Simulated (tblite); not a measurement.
## Run report: C2H10OS2Si2, geometry relaxation (part 1 of 4)

C2H10OS2Si2, SMILES CO[SiH2]S[SiH2]SC, computed with GFN2-xTB geometry optimisation, gas phase (tblite 0.8.0).

It belongs to a series of runs on one base structure; here: constitutional isomer.

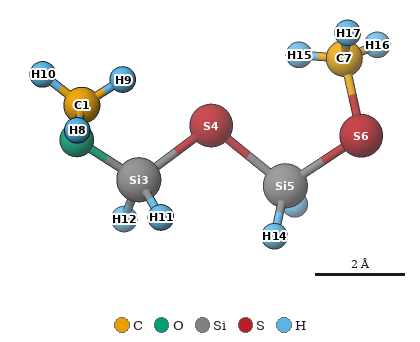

Figure 1. The starting structure (ball-and-stick view, seen at a tilt; atoms are numbered from 1 in the order of the input). Bond lengths as drawn: C–H 1.09 to 1.12 Å, C–O 1.37 Å, C–S 1.83 Å, H–Si 1.45 to 1.48 Å, O–Si 1.71 Å and S–Si 2.14 to 2.17 Å.

Input file
```
{"job": {"kind": "relax", "xc": "GFN2-xTB", "basis": "xTB"}, "charge": 0, "multiplicity": 1}
C     -3.005700     1.465500     0.247000
O     -3.030400     0.339400    -0.539800
Si    -1.823600    -0.813100    -0.171900
S      0.154400    -0.150100    -0.666200
Si     1.471900    -1.691200     0.098300
S      3.195000    -0.631000     0.833100
C      3.327300     0.869200    -0.206900
H     -3.459700     1.322200     1.263700
H     -2.023300     1.912600     0.418100
H     -3.676100     2.212400    -0.261000
H     -1.798800    -1.255900     1.211800
H     -2.072200    -2.014200    -1.007300
H      1.899900    -2.620800    -0.933900
H      0.771600    -2.373200     1.178200
H      2.475500     0.924900    -0.899300
H      4.276300     0.772300    -0.749600
H      3.310900     1.743100     0.474600
```

The first line tells a small driver script what to run in tblite; the rest is the geometry in Å.

Launched with:
```bash
OMP_NUM_THREADS=1 python <driver script> task.json out
```

Log
```
step      E/eV     max force
  0    -639.54668    3.089
  1    -639.74776    1.488
  2    -639.80514    0.743
  3    -639.83471    0.654
  4    -639.86518    0.497
  5    -639.87871    0.359
  6    -639.89580    0.304
  7    -639.90738    0.292
  8    -639.91781    0.279
  9    -639.92476    0.223
 10    -639.93018    0.210
 11    -639.93453    0.190
 12    -639.93823    0.161
 13    -639.94113    0.138
 14    -639.94351    0.140
 15    -639.94575    0.168
 16    -639.94809    0.141
 17    -639.95037    0.117
 18    -639.95241    0.104
 19    -639.95413    0.143
 20    -639.95561    0.150
 21    -639.95703    0.107
 22    -639.95836    0.105
 23    -639.95959    0.110
 24    -639.96099    0.126
 25    -639.96265    0.127
 26    -639.96420    0.093
 27    -639.96531    0.065
 28    -639.96604    0.070
 29    -639.96673    0.074
 30    -639.96773    0.084
 31    -639.96907    0.102
 32    -639.97046    0.096
 33    -639.97171    0.107
 34    -639.97281    0.096
 35    -639.97369    0.091
 36    -639.97436    0.065
 37    -639.97486    0.077
 38    -639.97524    0.072
 39    -639.97565    0.077
 40    -639.97621    0.081
 41    -639.97690    0.063
 42    -639.97760    0.073
 43    -639.97826    0.071
 44    -639.97894    0.089
 45    -639.97985    0.094
 46    -639.98115    0.104
 47    -639.98282    0.123
 48    -639.98460    0.097
 49    -639.98613    0.088
 50    -639.98739    0.096
 51    -639.98861    0.095
 52    -639.98988    0.092
 53    -639.99058    0.121
 54    -639.99166    0.084
 55    -639.99227    0.076
 56    -639.99315    0.071
 57    -639.99373    0.076
 58    -639.99441    0.049
 59    -639.99470    0.030
 60    -639.99487    0.029
 61    -639.99507    0.051
 62    -639.99536    0.057
 63    -639.99579    0.066
 64    -639.99625    0.056
 65    -639.99672    0.062
 66    -639.99737    0.064
 67    -639.99850    0.081
 68    -639.99977    0.117
 69    -640.00135    0.109
 70    -640.00255    0.090
 71    -640.00376    0.081
 72    -640.00480    0.108
 73    -640.00729    0.116
 74    -640.00853    0.081
 75    -640.00933    0.071
 76    -640.00986    0.058
 77    -640.01045    0.075
 78    -640.01138    0.081
 79    -640.01235    0.080
 80    -640.01335    0.086
 81    -640.01418    0.084
 82    -640.01483    0.057
 83    -640.01520    0.099
 84    -640.01557    0.047
 85    -640.01587    0.038
 86    -640.01621    0.048
 87    -640.01642    0.060
 88    -640.01701    0.065
 89    -640.01771    0.065
 90    -640.01862    0.067
 91    -640.01944    0.049
 92    -640.01983    0.097
 93    -640.02003    0.088
 94    -640.02052    0.040
 95    -640.02077    0.033
 96    -640.02101    0.031
 97    -640.02118    0.027
 98    -640.02139    0.027
 99    -640.02156    0.022
100    -640.02162    0.021
101    -640.02167    0.025
102    -640.02171    0.019
103    -640.02178    0.016
104    -640.02186    0.018
105    -640.02201    0.032
106    -640.02215    0.028
107    -640.02225    0.018
108    -640.02231    0.019
109    -640.02236    0.016
110    -640.02241    0.015
111    -640.02247    0.017
112    -640.02254    0.022
113    -640.02264    0.027
114    -640.02281    0.031
115    -640.02305    0.039
116    -640.02331    0.037
117    -640.02353    0.032
118    -640.02368    0.024
119    -640.02382    0.025
120    -640.02398    0.029
121    -640.02411    0.026
122    -640.02421    0.029
123    -640.02428    0.022
124    -640.02436    0.022
125    -640.02447    0.025
126    -640.02456    0.020
127    -640.02460    0.017
128    -640.02465    0.020
129    -640.02471    0.021
130    -640.02479    0.020
131    -640.02487    0.016
132    -640.02494    0.018
133    -640.02499    0.021
134    -640.02505    0.020
135    -640.02511    0.018
136    -640.02517    0.019
137    -640.02522    0.021
138    -640.02528    0.020
139    -640.02535    0.017
140    -640.02543    0.020
141    -640.02551    0.024
142    -640.02561    0.033
143    -640.02574    0.039
144    -640.02592    0.032
145    -640.02608    0.022
146    -640.02622    0.029
147    -640.02631    0.024
148    -640.02638    0.021
149    -640.02642    0.013
150    -640.02644    0.011
151    -640.02645    0.009
```

Trajectory as extended XYZ (Å, eV, eV/Å), 48 of the 152 frames kept, from step=0 to step=151
```
17
Properties=species:S:1:pos:R:3:forces:R:3 step=0 energy=-639.54668
C    -3.0057    1.4655    0.2470   -1.4950   1.7260   0.6180
O    -3.0304    0.3394   -0.5398    2.1790  -2.0920   0.6450
Si   -1.8236   -0.8131   -0.1719   -1.2930  -0.0790  -1.0110
S     0.1544   -0.1501   -0.6662   -0.1160   0.0560  -0.0510
Si    1.4719   -1.6912    0.0983    0.0500   0.2640   0.1680
S     3.1950   -0.6310    0.8331   -0.2060  -0.1930   0.0740
C     3.3273    0.8692   -0.2069   -0.1250   0.2700  -0.0080
H    -3.4597    1.3222    1.2637    0.2920  -0.2670  -0.6520
H    -2.0233    1.9126    0.4181    0.0120  -0.1030  -0.3010
H    -3.6761    2.2124   -0.2610    0.6680  -0.3760   0.3400
H    -1.7988   -1.2559    1.2118   -0.0780   0.2620   0.1770
H    -2.0722   -2.0142   -1.0073   -0.1170   0.6850   0.1500
H     1.8999   -2.6208   -0.9339   -0.1090   0.0580  -0.1230
H     0.7716   -2.3732    1.1782    0.1620   0.1040  -0.0170
H     2.4755    0.9249   -0.8993    0.4000  -0.0250   0.2980
H     4.2763    0.7723   -0.7496   -0.3870   0.2720   0.2090
H     3.3109    1.7431    0.4746    0.1630  -0.5600  -0.5180
17
Properties=species:S:1:pos:R:3:forces:R:3 step=3 energy=-639.83471
C    -3.0317    1.4961    0.2594    0.2160  -0.2080  -0.0750
O    -2.9542    0.2970   -0.4939    0.0410   0.2940   0.2800
Si   -1.8518   -0.8350   -0.1942    0.4730  -0.2980   0.3400
S     0.1447   -0.1513   -0.6671   -0.1450  -0.0660  -0.0030
Si    1.4694   -1.6772    0.1010   -0.0820   0.1070  -0.0810
S     3.1872   -0.6369    0.8373   -0.0230  -0.0110   0.0720
C     3.3237    0.8677   -0.2053   -0.0210  -0.2210   0.0820
H    -3.4547    1.3070    1.2441   -0.1050  -0.1430   0.0610
H    -2.0329    1.9096    0.4023   -0.0220   0.1460  -0.0880
H    -3.6619    2.2083   -0.2613   -0.0440   0.0000  -0.2040
H    -1.8030   -1.2390    1.2117   -0.0270   0.1430   0.0180
H    -2.0840   -1.9880   -1.0105   -0.2970  -0.0740  -0.3810
H     1.8923   -2.6145   -0.9385   -0.1340   0.1490  -0.0170
H     0.7811   -2.3672    1.1786    0.1260   0.0770   0.0360
H     2.4883    0.9239   -0.8896   -0.0640  -0.0240  -0.0330
H     4.2611    0.7866   -0.7416    0.0350   0.1010  -0.0290
H     3.3194    1.7248    0.4565    0.0750   0.0280   0.0230
17
Properties=species:S:1:pos:R:3:forces:R:3 step=6 energy=-639.89580
C    -3.0225    1.4934    0.2624    0.0210   0.0150   0.0190
O    -2.9045    0.2895   -0.4472   -0.0540  -0.1680  -0.2200
Si   -1.8221   -0.8757   -0.1754   -0.1850  -0.0420  -0.0820
S     0.1273   -0.1566   -0.6714    0.1400   0.0800  -0.0990
Si    1.4600   -1.6580    0.0944    0.0420  -0.0040   0.0490
S     3.1801   -0.6429    0.8501    0.0100   0.0050   0.0270
C     3.3208    0.8476   -0.1974    0.0430   0.1510  -0.0590
H    -3.4645    1.2864    1.2407    0.0240   0.1280  -0.0130
H    -2.0358    1.9339    0.3876    0.0450   0.1790   0.1130
H    -3.6575    2.1972   -0.2862    0.0510  -0.2770  -0.0260
H    -1.8065   -1.2183    1.2291    0.0660  -0.1230   0.2700
H    -2.1311   -1.9786   -1.0604   -0.1520   0.1510  -0.0540
H     1.8694   -2.5909   -0.9455   -0.0900   0.0690  -0.1030
H     0.8034   -2.3534    1.1846    0.0660   0.0410   0.0620
H     2.4866    0.9181   -0.8868   -0.0150  -0.0720   0.0570
H     4.2581    0.8031   -0.7415    0.0180  -0.1030  -0.0170
H     3.3319    1.7170    0.4519   -0.0310  -0.0300   0.0750
17
Properties=species:S:1:pos:R:3:forces:R:3 step=10 energy=-639.93018
C    -3.0065    1.4835    0.2608   -0.0130  -0.0250  -0.0580
O    -2.8875    0.2737   -0.4474    0.0250   0.0760   0.0910
Si   -1.8242   -0.9027   -0.1625    0.0710   0.0680   0.0880
S     0.1306   -0.1535   -0.6867   -0.1220  -0.1060   0.0540
Si    1.4618   -1.6460    0.0964    0.0250   0.0030  -0.0080
S     3.1813   -0.6396    0.8592    0.0510   0.0380  -0.0170
C     3.3258    0.8512   -0.1971    0.0040  -0.0580   0.0520
H    -3.4630    1.2962    1.2361    0.0640   0.0260  -0.0070
H    -2.0365    1.9704    0.3971   -0.0510  -0.1120  -0.0110
H    -3.6516    2.1468   -0.3107   -0.0670   0.0050  -0.0850
H    -1.7950   -1.2274    1.2678    0.0630  -0.0800  -0.1840
H    -2.1862   -1.9479   -1.0986   -0.0490   0.0990   0.0680
H     1.8390   -2.5639   -0.9690   -0.0450   0.0420  -0.0540
H     0.8283   -2.3381    1.2014    0.0400   0.0230   0.0450
H     2.4823    0.9040   -0.8758    0.0100   0.0160   0.0260
H     4.2603    0.7942   -0.7452   -0.0100  -0.0400   0.0030
H     3.3342    1.7111    0.4633    0.0020   0.0260  -0.0030
17
Properties=species:S:1:pos:R:3:forces:R:3 step=13 energy=-639.94113
C    -3.0057    1.4805    0.2535   -0.0740   0.0910   0.0250
O    -2.8769    0.2729   -0.4378   -0.0600  -0.0490  -0.0100
Si   -1.8227   -0.9046   -0.1517    0.0550   0.0410  -0.0500
S     0.1196   -0.1646   -0.6863    0.0450  -0.0080   0.0260
Si    1.4673   -1.6418    0.0981    0.0110  -0.0320   0.0080
S     3.1882   -0.6352    0.8611   -0.0050  -0.0930   0.0470
C     3.3287    0.8492   -0.1918   -0.0060   0.0040   0.0010
H    -3.4533    1.3053    1.2325   -0.0570  -0.0100   0.0570
H    -2.0428    1.9699    0.3992    0.0710   0.0050  -0.0830
H    -3.6573    2.1257   -0.3305   -0.0450   0.0790  -0.0390
H    -1.7803   -1.2456    1.2614    0.0510  -0.1210   0.0420
H    -2.2143   -1.9188   -1.1007   -0.0550  -0.0310  -0.0010
H     1.8209   -2.5477   -0.9869   -0.0190   0.0380  -0.0050
H     0.8444   -2.3286    1.2143    0.0550   0.0180   0.0070
H     2.4829    0.9004   -0.8665   -0.0210   0.0260  -0.0070
H     4.2589    0.7842   -0.7455    0.0130   0.0150   0.0020
H     3.3354    1.7109    0.4665    0.0410   0.0270  -0.0200
17
Properties=species:S:1:pos:R:3:forces:R:3 step=16 energy=-639.94809
C    -3.0140    1.4882    0.2507    0.0220  -0.0290  -0.0040
O    -2.8824    0.2707   -0.4310   -0.0420   0.0110   0.0670
Si   -1.8174   -0.8995   -0.1500   -0.1150  -0.0690   0.0000
S     0.1209   -0.1716   -0.6819    0.1030   0.0940  -0.0180
Si    1.4729   -1.6441    0.1006    0.0060   0.0060   0.0110
S     3.1932   -0.6427    0.8667    0.0070   0.0380  -0.0230
C     3.3300    0.8473   -0.1877    0.0050  -0.0090  -0.0010
H    -3.4546    1.3120    1.2364   -0.0410   0.0620  -0.0650
H    -2.0406    1.9668    0.3873   -0.0730   0.0370  -0.0830
H    -3.6676    2.1259   -0.3460    0.0420   0.0200   0.0850
H    -1.7627   -1.2764    1.2572    0.0320  -0.0590  -0.0130
H    -2.2369   -1.9053   -1.0981   -0.0150  -0.0270  -0.0040
H     1.8084   -2.5339   -0.9994    0.0140  -0.0170  -0.0220
H     0.8614   -2.3217    1.2245    0.0200  -0.0330   0.0370
H     2.4813    0.9025   -0.8608    0.0160  -0.0030   0.0300
H     4.2590    0.7794   -0.7448   -0.0190   0.0140   0.0130
H     3.3421    1.7145    0.4654    0.0370  -0.0380  -0.0080
17
Properties=species:S:1:pos:R:3:forces:R:3 step=19 energy=-639.95413
C    -3.0202    1.4931    0.2476    0.0130  -0.0340  -0.0230
O    -2.8930    0.2663   -0.4157   -0.0080  -0.0450   0.0410
Si   -1.8227   -0.9029   -0.1486    0.0510  -0.0130   0.0070
S     0.1315   -0.1668   -0.6785   -0.1340  -0.0020   0.0510
Si    1.4783   -1.6454    0.1036   -0.0200   0.0190  -0.0150
S     3.1991   -0.6455    0.8697    0.0170   0.0460  -0.0230
C     3.3322    0.8441   -0.1837    0.0240   0.0010  -0.0010
H    -3.4626    1.3276    1.2328   -0.0050   0.0860  -0.0060
H    -2.0463    1.9716    0.3643   -0.0260   0.0500  -0.0030
H    -3.6724    2.1293   -0.3501   -0.0040   0.0060   0.0240
H    -1.7415   -1.3140    1.2519    0.0060   0.0010  -0.0780
H    -2.2622   -1.8977   -1.0990    0.0130  -0.0240  -0.0230
H     1.7982   -2.5223   -1.0133    0.0240  -0.0200   0.0250
H     0.8815   -2.3195    1.2388    0.0150  -0.0330  -0.0030
H     2.4809    0.9041   -0.8518   -0.0020  -0.0110   0.0130
H     4.2579    0.7770   -0.7436    0.0210  -0.0110  -0.0350
H     3.3543    1.7132    0.4645    0.0140  -0.0150   0.0490
17
Properties=species:S:1:pos:R:3:forces:R:3 step=22 energy=-639.95836
C    -3.0234    1.4934    0.2432   -0.0280   0.0610   0.0240
O    -2.9014    0.2566   -0.3977   -0.0200  -0.0080   0.0060
Si   -1.8236   -0.9093   -0.1490   -0.0340  -0.0140  -0.0440
S     0.1225   -0.1624   -0.6687   -0.0160  -0.0130   0.0350
Si    1.4792   -1.6430    0.1043   -0.0140   0.0200   0.0050
S     3.2045   -0.6425    0.8686   -0.0280  -0.0620   0.0070
C     3.3376    0.8434   -0.1820    0.0210   0.0360  -0.0190
H    -3.4686    1.3517    1.2294    0.0260   0.0350   0.0600
H    -2.0543    1.9818    0.3470    0.0430   0.0000   0.0220
H    -3.6763    2.1319   -0.3501   -0.0420  -0.0400  -0.0870
H    -1.7256   -1.3412    1.2383   -0.0070  -0.0220   0.0310
H    -2.2770   -1.8955   -1.1026    0.0310  -0.0180  -0.0300
H     1.7949   -2.5172   -1.0186    0.0120   0.0090   0.0570
H     0.8984   -2.3231    1.2476    0.0220  -0.0060  -0.0530
H     2.4811    0.9039   -0.8430    0.0010   0.0160   0.0000
H     4.2596    0.7742   -0.7479    0.0160   0.0010  -0.0370
H     3.3656    1.7092    0.4705    0.0160   0.0040   0.0240
17
Properties=species:S:1:pos:R:3:forces:R:3 step=26 energy=-639.96420
C    -3.0324    1.5058    0.2417    0.0130  -0.0230  -0.0040
O    -2.9191    0.2471   -0.3668   -0.0060   0.0530   0.0530
Si   -1.8372   -0.9223   -0.1537   -0.0520   0.0090   0.0760
S     0.1069   -0.1571   -0.6466    0.0380   0.0320  -0.0200
Si    1.4761   -1.6331    0.1054    0.0010   0.0030  -0.0010
S     3.2077   -0.6481    0.8653    0.0470   0.0480  -0.0310
C     3.3499    0.8466   -0.1819   -0.0170  -0.0600   0.0320
H    -3.4683    1.3966    1.2382    0.0240   0.0130  -0.0190
H    -2.0586    1.9943    0.3282   -0.0370  -0.0400  -0.0290
H    -3.6913    2.1217   -0.3724    0.0230  -0.0490  -0.0080
H    -1.7078   -1.3836    1.2239   -0.0550  -0.0150   0.0000
H    -2.2879   -1.8989   -1.1188    0.0230   0.0100  -0.0340
H     1.7948   -2.5090   -1.0114    0.0080  -0.0090  -0.0200
H     0.9255   -2.3324    1.2470   -0.0400  -0.0270   0.0170
H     2.4833    0.9099   -0.8304    0.0260   0.0540   0.0060
H     4.2644    0.7713   -0.7625   -0.0360   0.0160   0.0310
H     3.3870    1.7034    0.4837    0.0390  -0.0150  -0.0500
17
Properties=species:S:1:pos:R:3:forces:R:3 step=29 energy=-639.96673
C    -3.0366    1.5107    0.2412    0.0030  -0.0180  -0.0030
O    -2.9273    0.2452   -0.3466   -0.0160  -0.0700  -0.0040
Si   -1.8481   -0.9274   -0.1495    0.0670   0.0060  -0.0020
S     0.1030   -0.1522   -0.6381   -0.0400  -0.0160   0.0130
Si    1.4754   -1.6287    0.1065    0.0080  -0.0200   0.0110
S     3.2139   -0.6484    0.8618    0.0100  -0.0330   0.0120
C     3.3539    0.8433   -0.1792    0.0010   0.0330  -0.0180
H    -3.4657    1.4190    1.2412   -0.0120   0.0170   0.0070
H    -2.0628    1.9960    0.3153    0.0260   0.0150  -0.0290
H    -3.6965    2.1115   -0.3849    0.0010   0.0050   0.0100
H    -1.7063   -1.4066    1.2190   -0.0650  -0.0190   0.0290
H    -2.2907   -1.8967   -1.1295    0.0260   0.0570   0.0060
H     1.7949   -2.5052   -1.0107    0.0010   0.0070  -0.0140
H     0.9340   -2.3388    1.2482   -0.0330   0.0010  -0.0070
H     2.4867    0.9193   -0.8238   -0.0190   0.0300  -0.0080
H     4.2630    0.7713   -0.7661    0.0150  -0.0140  -0.0050
H     3.4021    1.6997    0.4842    0.0270   0.0200   0.0020
```

The GFN2-xTB geometry optimisation behind this (17 atoms in its input) took 2.4 s of wall time on one thread of Arm Neoverse N1, with a peak memory of 0.18 GiB. The host was shared with other jobs.
